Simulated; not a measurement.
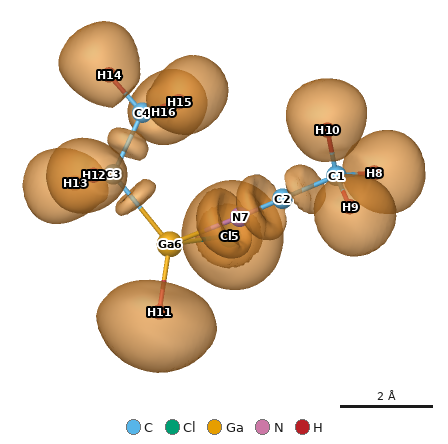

The picture shows: C$_{4}$H$_{9}$ClGaN. Isosurface of the ELF at 0.8 (orange), seen at an oblique angle. Only the valence region is drawn (cores and ρ < 0.01 e/Å³ removed).

Geometry: PBE0-D3(BJ)/def2-SVP.

These are results of isolated molecule in a Gaussian basis; Kohn-Sham density functional theory, functional PBE0, not measurements.

Input file:

```
crystal:
  periodic: [false, false, false]
  atoms:
    - {symbol: C, position_ang: [1.071024, -3.457567, -2.005684]}
    - {symbol: C, position_ang: [0.914093, -2.385370, -1.047940]}
    - {symbol: C, position_ang: [1.720732, -0.595237, 2.583928]}
    - {symbol: C, position_ang: [3.022046, -1.358182, 2.367389]}
    - {symbol: Cl, position_ang: [2.557248, 1.144288, -0.312731]}
    - {symbol: Ga, position_ang: [0.985618, 0.230103, 0.946223]}
    - {symbol: N, position_ang: [0.799746, -1.522845, -0.293313]}
    - {symbol: H, position_ang: [1.761979, -3.138421, -2.799342]}
    - {symbol: H, position_ang: [0.098283, -3.707670, -2.452284]}
    - {symbol: H, position_ang: [1.480824, -4.347357, -1.507077]}
    - {symbol: H, position_ang: [-0.432130, 0.869033, 0.742606]}
    - {symbol: H, position_ang: [0.946338, -1.246221, 3.025912]}
    - {symbol: H, position_ang: [1.871772, 0.223161, 3.309344]}
    - {symbol: H, position_ang: [3.441983, -1.749969, 3.309393]}
    - {symbol: H, position_ang: [2.879241, -2.221696, 1.696266]}
    - {symbol: H, position_ang: [3.787822, -0.718837, 1.901057]}
basis:
  gaussian: {orbitals: def2-SVPD}
output: {forces: true, orbitals: {seedname: orbitals}}
hamiltonian: {xc: {name: PBE0}}
```

Run with:

```sh
dft run input.yaml --threads 4 --pin off --max-ram 7830MiB --events-out events.jsonl --progress --plain --runs-dir runs
```

Q: Where are the electrons localised?

A: At this value the surface marks out two regions between bonded C–C atoms (shared pairs), one region between bonded C–N atoms (shared pairs), nine regions around hydrogen nuclei, one lobe of the valence shell of C pointing towards Ga (polar bonds), one lobe of the valence shell of N pointing towards Ga and one region wrapped around Cl (its valence shell).

Values along some short contacts:
C–N (1.15 Å): the ELF peaks at about 0.85 between the atoms (a short, multiple covalent bond). C–C (1.45 Å): the ELF peaks at about 0.95 between the atoms (localised, covalent bonding).

The run behind this (16 atoms in its input) took 8.4 s (wall time) on 4 threads of Arm Neoverse V1. The host was shared, and the program was a development build.
